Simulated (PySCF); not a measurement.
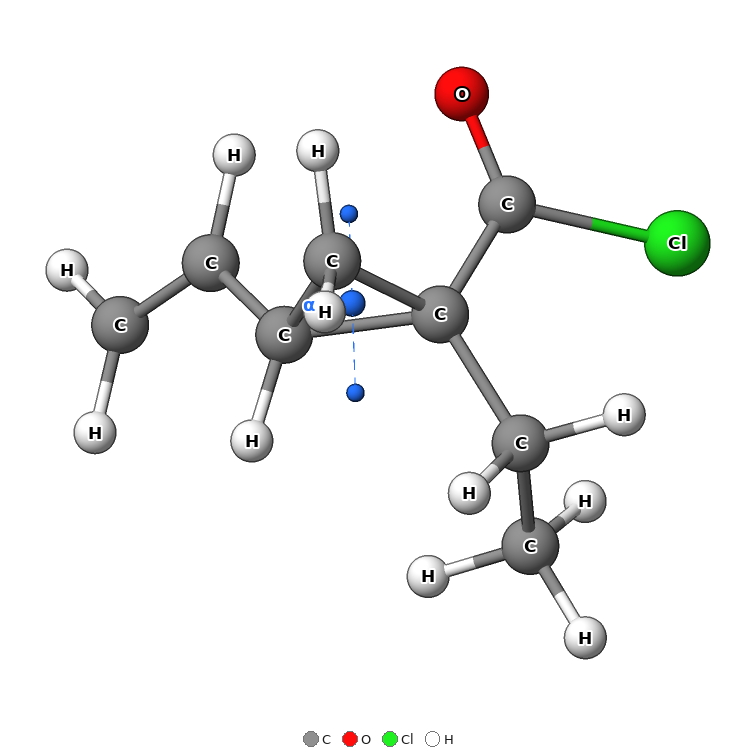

The small points mark where nucleus-independent chemical shifts (NICS) were computed: at the centre of each lettered ring and 1 Å above and below it. The computed structure is the end point of a GFN2-xTB optimisation. No frequency run is at hand to confirm it as a minimum. Level of theory: GIAO PBE0/pcSseg-1 NMR shielding, non-relativistic, gas phase (PySCF 2.14.0).

Give NICS(0), NICS(1) and the out-of-plane component NICS(1)zz for each ring (means of the two sides).

```csv
ring,members,NICS(0),NICS(1),NICS(1)zz
α,C3,−42.5,−7.6,−20.9
```

Values in ppm.

The PBE0/pcSseg-1 NMR shielding run behind this (21 atoms in its input) took 2.5 min of wall time on one thread (processor not recorded).
